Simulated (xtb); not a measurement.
C$_{2}$H$_{6}$Cu$_{2}$O$_{2}$: geometry relaxation (part 1 of 5)

- system: C$_{2}$H$_{6}$Cu$_{2}$O$_{2}$ ((CuOMe)2 ring)
- method: GFN1-xTB (xtb 6.7.1 later snapshot)

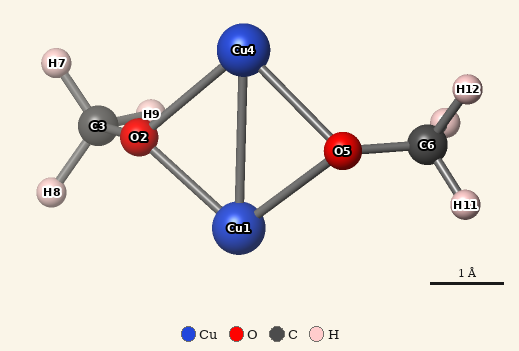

The input geometry (ball-and-stick view, seen at a tilt; atoms are numbered from 1 in the order of the input). Sticks mark near contacts. Bond lengths as drawn: Cu–Cu 2.52 Å, Cu–O 1.90 to 2.05 Å, C–H 1.02 to 1.20 Å and C–O 1.21 to 1.38 Å.

Input file (coord)
```
$coord
      2.468549236599     -0.607169003842     -0.217979908476  cu
      0.503517525907     -2.048217454698      2.409703165078  o
     -0.730473633474     -4.328984606293      2.123579732548  c
     -1.145022853433      1.447568005986      2.094137799527  cu
      1.201525664560      3.034805669843     -0.474604716200  o
      0.454649208324      4.096151450478     -2.367448888931  c
     -2.017906247659     -4.614276559327      3.596980294658  h
      0.786938650078     -5.873873507697      2.131233123353  h
     -1.957869648680     -4.484112223863      0.390285136519  h
     -1.137331668106      3.038188279606     -3.588382040791  h
      1.906393509045      4.645286965033     -3.509051338079  h
     -0.502345895709      5.859322616537     -2.066755667981  h
$end
```

File .CHRG
```
0
```

File .UHF
```
0
```

File detailed.inp
```
$opt
   hessian=swart
$end
```

Launched with:
```bash
xtb coord -o tight --input detailed.inp --gfn 1 | tee run.log
```

Log
```
* xtb version 6.7.1
   ID    Z sym.   atoms
    1   29 cu     1, 4
    2    8 o      2, 5
    3    6 c      3, 6
    4    1 h      7-12

           -------------------------------------------------
          |                Calculation Setup                |
           -------------------------------------------------

          program call               : xtb coord -o tight --input detailed.inp --gfn 1
          coordinate file            : coord
          omp threads                :                     1

molecular fragmentation (1/2 indicates fragments):
111122111222
# atoms in fragment 1/2:     7     5
 fragment masses (1/2) :      158.13       31.03
CMA distance (Bohr)    :   4.715
constraining FC (au)   :  0.0500

           -------------------------------------------------
          |                 G F N 1 - x T B                 |
           -------------------------------------------------

      * Hamiltonian:
        H0-scaling (s, p, d)           1.850000    2.250000    2.000000
        zeta-weighting                 0.000000
      * Dispersion:
        s8                             2.400000
        a1                             0.630000
        a2                             5.000000
        s9                             0.000000
      * Repulsion:
        kExp                           1.500000
        rExp                           1.000000
      * Coulomb:
        alpha                          2.000000
        third order                    atomic
        anisotropic                    false
      * Halogen bond correction:
        rad-scale                      1.300000
        damping                        0.440000

          ...................................................
          :                      SETUP                      :
          :.................................................:
          :  # basis functions                  48          :
          :  # atomic orbitals                  46          :
          :  # shells                           26          :
          :  # electrons                        48          :
          :  # halogen bonds                     0          :
          :  max. iterations                   250          :
          :  Hamiltonian                  GFN1-xTB          :
          :  restarted?                      false          :
          :  GBSA solvation                  false          :
          :  PC potential                    false          :
          :  electronic temp.          300.0000000     K    :
          :  accuracy                    1.0000000          :
          :  -> integral cutoff          0.2500000E+02      :
          :  -> integral neglect         0.1000000E-07      :
          :  -> SCF convergence          0.1000000E-05 Eh   :
          :  -> wf. convergence          0.2000000E-04 e    :
          :  Broyden damping             0.4000000          :
          :  net charge                          0          :
          :  unpaired electrons                  0          :
          ...................................................

 iter      E             dE          RMSdq      gap      omega  full diag
   1    -25.9008282 -0.259008E+02  0.110E+01    3.27       0.0  T
   2    -25.9510599 -0.502317E-01  0.648E+00    3.14       1.0  T
   3    -25.9512946 -0.234726E-03  0.104E+00    3.01       1.0  T
   4    -25.9541790 -0.288438E-02  0.212E-01    3.02       1.0  T
   5    -25.9545043 -0.325312E-03  0.169E-02    3.02       1.7  T
   6    -25.9545068 -0.253587E-05  0.334E-03    3.03       8.6  T
   7    -25.9545069 -0.514699E-07  0.289E-04    3.03     100.0  T
   8    -25.9545069 -0.390163E-09  0.101E-04    3.03     284.7  T
   9    -25.9545069 -0.123066E-10  0.205E-05    3.03    1410.2  T

   *** convergence criteria satisfied after 9 iterations ***

         #    Occupation            Energy/Eh            Energy/eV
      -------------------------------------------------------------
         1        2.0000           -0.7688500             -20.9215
       ...           ...                  ...                  ...
        18        2.0000           -0.4090021             -11.1295
        19        2.0000           -0.4065322             -11.0623
        20        2.0000           -0.4056992             -11.0396
        21        2.0000           -0.4032746             -10.9737
        22        2.0000           -0.3956518             -10.7662
        23        2.0000           -0.3891748             -10.5900
        24        2.0000           -0.3803738             -10.3505 (HOMO)
        25                         -0.2689700              -7.3190 (LUMO)
        26                         -0.2553628              -6.9488
        27                         -0.2020036              -5.4968
        28                         -0.1241925              -3.3795
        29                         -0.1083165              -2.9474
       ...                                ...                  ...
        46                          2.3568210              64.1324
      -------------------------------------------------------------
                  HL-Gap            0.1114038 Eh            3.0315 eV
             Fermi-level           -0.3246719 Eh           -8.8348 eV

 SCC (total)                   0 d,  0 h,  0 min,  0.009 sec
 SCC setup                      ...        0 min,  0.000 sec (  0.809%)
 Dispersion                     ...        0 min,  0.000 sec (  0.376%)
 classical contributions        ...        0 min,  0.000 sec (  0.081%)
 integral evaluation            ...        0 min,  0.002 sec ( 23.449%)
 iterations                     ...        0 min,  0.003 sec ( 33.124%)
 molecular gradient             ...        0 min,  0.004 sec ( 40.896%)
 printout                       ...        0 min,  0.000 sec (  1.156%)

         :::::::::::::::::::::::::::::::::::::::::::::::::::::
         ::                     SUMMARY                     ::
         :::::::::::::::::::::::::::::::::::::::::::::::::::::
         :: total energy             -25.807255967014 Eh    ::
         :: gradient norm              0.319277037167 Eh/a0 ::
         :: HOMO-LUMO gap              3.031452159229 eV    ::
         ::.................................................::
         :: SCC energy               -25.954506874553 Eh    ::
         :: -> electrostatic           0.099443307622 Eh    ::
         :: repulsion energy           0.151503371230 Eh    ::
         :: dispersion energy         -0.004252463692 Eh    ::
         :: halogen bond corr.         0.000000000000 Eh    ::
         :: add. restraining           0.000000000000 Eh    ::
         :: total charge               0.000000000000 e     ::
         :::::::::::::::::::::::::::::::::::::::::::::::::::::

      -----------------------------------------------------------
     |                   =====================                   |
     |                        A N C O P T                        |
     |                   =====================                   |
     |               Approximate Normal Coordinate               |
     |                Rational Function Optimizer                |
      -----------------------------------------------------------

          ...................................................
          :                      SETUP                      :
          :.................................................:
          :   optimization level             tight          :
          :   max. optcycles                   200          :
          :   ANC micro-cycles                  20          :
          :   degrees of freedom                30          :
          :.................................................:
          :   RF solver                   davidson          :
          :   write xtbopt.log                true          :
          :   linear?                        false          :
          :   energy convergence         0.1000000E-05 Eh   :
          :   grad. convergence          0.8000000E-03 Eh/α :
          :   maximum RF displ.          1.0000000          :
          :   Hlow (freq-cutoff)         0.1000000E-01      :
          :   Hmax (freq-cutoff)         5.0000000          :
          :   S6 in model hess.         20.0000000          :
          ...................................................

generating ANC from exact Hessian ...
Using Swart-Hessian
 Shifting diagonal of input Hessian by    0.0000000000000000
 Lowest  eigenvalues of input Hessian
    0.000000    0.000000    0.000000    0.000000    0.000000    0.000000
    0.017827    0.030316    0.050523    0.180150    0.191578    0.206472
    0.228725    0.245369    0.248277    0.256203    0.274562    0.315295
 Highest eigenvalues
    1.226424    1.322244    1.418712    1.482818    1.603782    1.789152

........................................................................
.............................. CYCLE    1 ..............................
........................................................................

 iter      E             dE          RMSdq      gap      omega  full diag
   1    -25.9545069 -0.259545E+02  0.649E-06    3.03       0.0  T
   2    -25.9545069 -0.223821E-12  0.308E-06    3.03    9386.3  T
   3    -25.9545069  0.781597E-13  0.131E-06    3.03   21988.5  T
     SCC iter.                  ...        0 min,  0.001 sec
     gradient                   ...        0 min,  0.003 sec
 * total energy  :   -25.8072560 Eh     change       -0.1413980E-11 Eh
   gradient norm :     0.3192772 Eh/α   predicted     0.0000000E+00 (-100.00%)
   displ. norm   :     0.2512079 α      lambda       -0.7002678E-01
   maximum displ.:     0.1303622 α      in ANC's #30, #24, #23, ...

........................................................................
.............................. CYCLE    2 ..............................
........................................................................

 iter      E             dE          RMSdq      gap      omega  full diag
   1    -25.9653870 -0.259654E+02  0.329E-01    3.15       0.0  T
   2    -25.9661696 -0.782582E-03  0.119E-01    3.14       1.0  T
   3    -25.9661993 -0.297044E-04  0.513E-02    3.15       1.0  T
   4    -25.9662031 -0.379290E-05  0.132E-02    3.15       2.2  T
   5    -25.9662032 -0.148279E-06  0.418E-03    3.15       6.9  T
   6    -25.9662032 -0.289517E-07  0.549E-04    3.15      52.5  T
   7    -25.9662032 -0.170590E-08  0.120E-04    3.15     240.3  T
   8    -25.9662032 -0.747917E-10  0.726E-06    3.15    3978.8  T
     SCC iter.                  ...        0 min,  0.002 sec
     gradient                   ...        0 min,  0.003 sec
 * total energy  :   -25.8495989 Eh     change       -0.4234293E-01 Eh
   gradient norm :     0.0862517 Eh/α   predicted    -0.3722294E-01 ( -12.09%)
   displ. norm   :     0.1755302 α      lambda       -0.1155951E-01
   maximum displ.:     0.0758327 α      in ANC's #10, #6, #24, ...

........................................................................
.............................. CYCLE    3 ..............................
........................................................................

 iter      E             dE          RMSdq      gap      omega  full diag
   1    -25.9682493 -0.259682E+02  0.889E-02    3.21       0.0  T
   2    -25.9682865 -0.372304E-04  0.421E-02    3.21       1.0  T
   3    -25.9682891 -0.255843E-05  0.157E-02    3.22       1.8  T
   4    -25.9682892 -0.142370E-06  0.368E-03    3.22       7.9  T
   5    -25.9682892 -0.820543E-08  0.897E-04    3.22      32.2  T
   6    -25.9682892 -0.277845E-08  0.132E-04    3.22     219.1  T
   7    -25.9682892 -0.868994E-10  0.403E-05    3.22     716.9  T
     SCC iter.                  ...        0 min,  0.002 sec
     gradient                   ...        0 min,  0.003 sec
 * total energy  :   -25.8575674 Eh     change       -0.7968465E-02 Eh
   gradient norm :     0.0342593 Eh/α   predicted    -0.5957836E-02 ( -25.23%)
   displ. norm   :     0.1686750 α      lambda       -0.4546101E-02
   maximum displ.:     0.0906414 α      in ANC's #10, #1, #15, ...

........................................................................
.............................. CYCLE    4 ..............................
........................................................................

 iter      E             dE          RMSdq      gap      omega  full diag
   1    -25.9692793 -0.259693E+02  0.514E-02    3.28       0.0  T
   2    -25.9692902 -0.109077E-04  0.261E-02    3.28       1.1  T
   3    -25.9692910 -0.780388E-06  0.909E-03    3.29       3.2  T
   4    -25.9692910 -0.269967E-07  0.205E-03    3.29      14.1  T
   5    -25.9692910 -0.315775E-08  0.414E-04    3.29      69.8  T
   6    -25.9692910 -0.652186E-09  0.589E-05    3.29     489.7  T
   7    -25.9692910 -0.176215E-10  0.195E-05    3.29    1482.3  T
     SCC iter.                  ...        0 min,  0.002 sec
     gradient                   ...        0 min,  0.003 sec
 * total energy  :   -25.8606756 Eh     change       -0.3108269E-02 Eh
   gradient norm :     0.0279559 Eh/α   predicted    -0.2337720E-02 ( -24.79%)
   displ. norm   :     0.1609792 α      lambda       -0.2553788E-02
   maximum displ.:     0.0981416 α      in ANC's #10, #1, #12, ...

........................................................................
.............................. CYCLE    5 ..............................
........................................................................

 iter      E             dE          RMSdq      gap      omega  full diag
   1    -25.9698303 -0.259698E+02  0.325E-02    3.34       0.0  T
   2    -25.9698341 -0.382904E-05  0.168E-02    3.34       1.7  T
   3    -25.9698344 -0.248904E-06  0.540E-03    3.35       5.3  T
   4    -25.9698344 -0.236928E-08  0.120E-03    3.35      24.0  T
   5    -25.9698344 -0.258842E-08  0.148E-04    3.35     194.9  T
   6    -25.9698344 -0.803446E-10  0.257E-05    3.35    1124.7  T
     SCC iter.                  ...        0 min,  0.002 sec
     gradient                   ...        0 min,  0.003 sec
 * total energy  :   -25.8626197 Eh     change       -0.1944076E-02 Eh
   gradient norm :     0.0284955 Eh/α   predicted    -0.1309982E-02 ( -32.62%)
   displ. norm   :     0.2293122 α      lambda       -0.3001926E-02
   maximum displ.:     0.1481589 α      in ANC's #10, #12, #8, ...

........................................................................
.............................. CYCLE    6 ..............................
........................................................................

 iter      E             dE          RMSdq      gap      omega  full diag
   1    -25.9709760 -0.259710E+02  0.372E-02    3.36       0.0  T
   2    -25.9709807 -0.466135E-05  0.183E-02    3.36       1.6  T
   3    -25.9709810 -0.277817E-06  0.585E-03    3.36       4.9  T
   4    -25.9709810 -0.566409E-09  0.128E-03    3.36      22.6  T
   5    -25.9709810 -0.383273E-08  0.102E-04    3.36     282.9  T
   6    -25.9709810 -0.582787E-10  0.331E-05    3.36     873.0  T
     SCC iter.                  ...        0 min,  0.002 sec
     gradient                   ...        0 min,  0.003 sec
 * total energy  :   -25.8648062 Eh     change       -0.2186469E-02 Eh
   gradient norm :     0.0255683 Eh/α   predicted    -0.1579890E-02 ( -27.74%)
   displ. norm   :     0.2471120 α      lambda       -0.2539924E-02
   maximum displ.:     0.1520431 α      in ANC's #10, #12, #11, ...

........................................................................
.............................. CYCLE    7 ..............................
........................................................................

 iter      E             dE          RMSdq      gap      omega  full diag
   1    -25.9733551 -0.259734E+02  0.327E-02    3.31       0.0  T
   2    -25.9733580 -0.291223E-05  0.164E-02    3.31       1.8  T
   3    -25.9733582 -0.179444E-06  0.533E-03    3.31       5.4  T
   4    -25.9733582 -0.832383E-09  0.105E-03    3.31      27.4  T
   5    -25.9733582 -0.279180E-08  0.206E-04    3.31     140.1  T
   6    -25.9733582 -0.192877E-09  0.320E-05    3.31     903.1  T
   7    -25.9733582 -0.468248E-11  0.893E-06    3.31    3234.4  T
     SCC iter.                  ...        0 min,  0.002 sec
     gradient                   ...        0 min,  0.003 sec
 * total energy  :   -25.8667010 Eh     change       -0.1894789E-02 Eh
   gradient norm :     0.0215544 Eh/α   predicted    -0.1347512E-02 ( -28.88%)
   displ. norm   :     0.3103549 α      lambda       -0.2513244E-02
   maximum displ.:     0.1757647 α      in ANC's #1, #10, #12, ...
```

The xtb run behind this (12 atoms in its input) took 0.25 s of wall time on one thread of Arm Neoverse V2. The host was shared with other jobs, which can slow a run.
